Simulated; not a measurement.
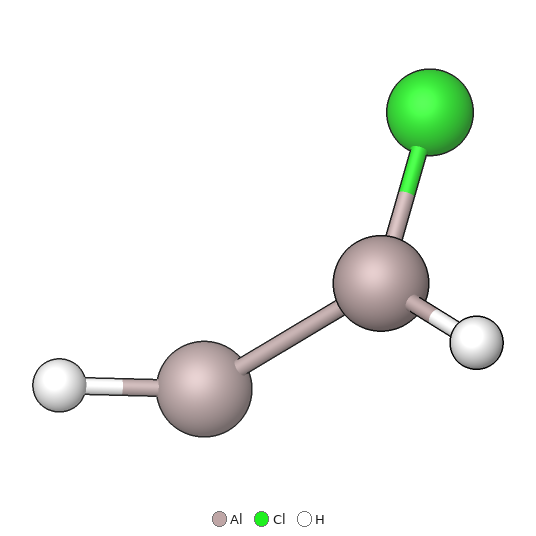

Ball-and-stick drawing of a structure. Every bond is drawn as one stick, whatever its order.

The species is neutral and a spin doublet. Computed geometry: PBE-D4/def2-SVP optimisation. No frequency run is at hand to confirm it as a minimum.

Describe the molecule.

It has 5 atoms: 2 aluminium, 1 chlorine and 2 hydrogen (Al2ClH2). The point group is C1. It is an open-shell species. Coordination: 1 Al bent; 1 Al trigonal planar.

Run time: the calculation behind this (5 atoms in its input) needed 1.8 min on 2 threads of Arm Neoverse V2. The host was shared, and the program was a development build.
